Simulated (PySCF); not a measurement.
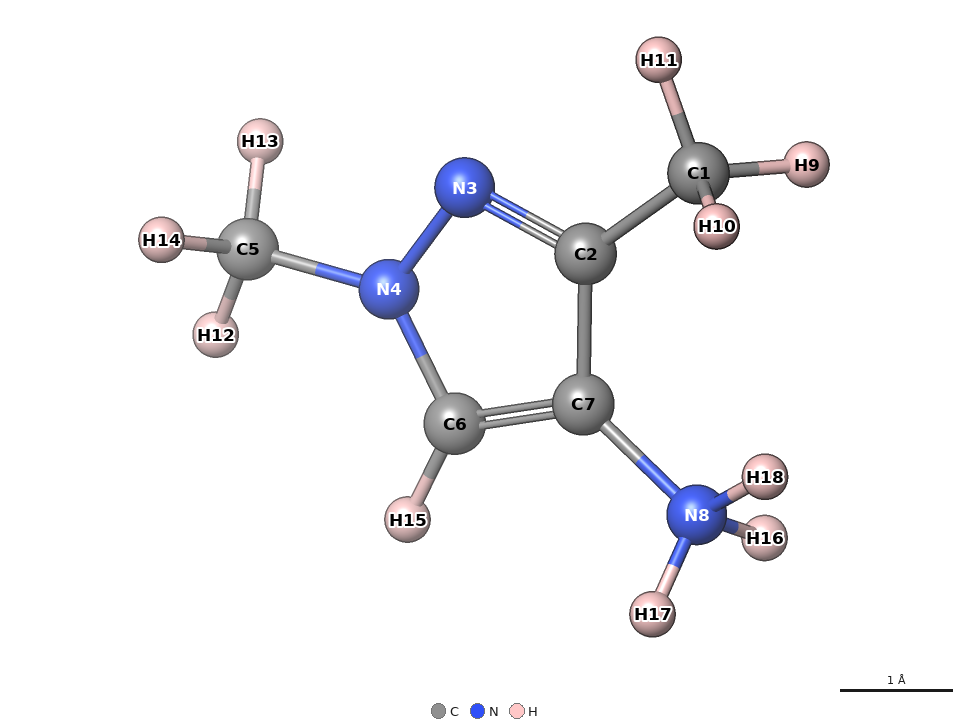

Orthographic view. Atoms fade into the background with distance from the viewer. The species has charge +1 and is a spin singlet. Computed geometry: PBE0-D3(BJ)/def2-SVP optimisation. No frequency run is at hand to confirm it as a minimum.

Write a MOL file (V2000) with the atoms in numerical order, bonds sorted by atom number with the orders drawn, and coordinates in the frame of the picture: x right, y up, z towards the viewer, origin at the mean position.

```
C5H10N3
                    3D

 18 18  0  0  0  0  0  0  0  0999 V2000
    1.5200    1.3400    1.3000 C   0  0  0  0  0  0  0  0  0  0  0  0
    0.5000    0.6200    0.4800 C   0  0  0  0  0  0  0  0  0  0  0  0
   -0.5800    1.2100    0.0100 N   0  0  0  0  0  0  0  0  0  0  0  0
   -1.2600    0.3000   -0.6800 N   0  0  0  0  0  0  0  0  0  0  0  0
   -2.5300    0.6600   -1.2700 C   0  0  0  0  0  0  0  0  0  0  0  0
   -0.6700   -0.9000   -0.6800 C   0  0  0  0  0  0  0  0  0  0  0  0
    0.4800   -0.7300    0.0700 C   0  0  0  0  0  0  0  0  0  0  0  0
    1.5000   -1.7200    0.3600 N   0  0  0  0  0  0  0  0  0  0  0  0
    2.4900    1.4200    0.7800 H   0  0  0  0  0  0  0  0  0  0  0  0
    1.6800    0.8700    2.2800 H   0  0  0  0  0  0  0  0  0  0  0  0
    1.1600    2.3600    1.4900 H   0  0  0  0  0  0  0  0  0  0  0  0
   -2.8200   -0.1100   -2.0000 H   0  0  0  0  0  0  0  0  0  0  0  0
   -2.4200    1.6300   -1.7800 H   0  0  0  0  0  0  0  0  0  0  0  0
   -3.3000    0.7500   -0.5000 H   0  0  0  0  0  0  0  0  0  0  0  0
   -1.0900   -1.7700   -1.1900 H   0  0  0  0  0  0  0  0  0  0  0  0
    2.1100   -1.9300   -0.4500 H   0  0  0  0  0  0  0  0  0  0  0  0
    1.1100   -2.6200    0.6800 H   0  0  0  0  0  0  0  0  0  0  0  0
    2.1200   -1.3800    1.1100 H   0  0  0  0  0  0  0  0  0  0  0  0
  1  2  1  0
  1  9  1  0
  1 10  1  0
  1 11  1  0
  2  3  2  0
  2  7  1  0
  3  4  1  0
  4  5  1  0
  4  6  1  0
  5 12  1  0
  5 13  1  0
  5 14  1  0
  6  7  2  0
  6 15  1  0
  7  8  1  0
  8 16  1  0
  8 17  1  0
  8 18  1  0
M  CHG  1   8   1
M  END
```

Timing: the PBE0-D3(BJ)/def2-SVP geometry optimisation behind this (18 atoms in its input) took 52 s of wall time on one thread (processor not recorded).
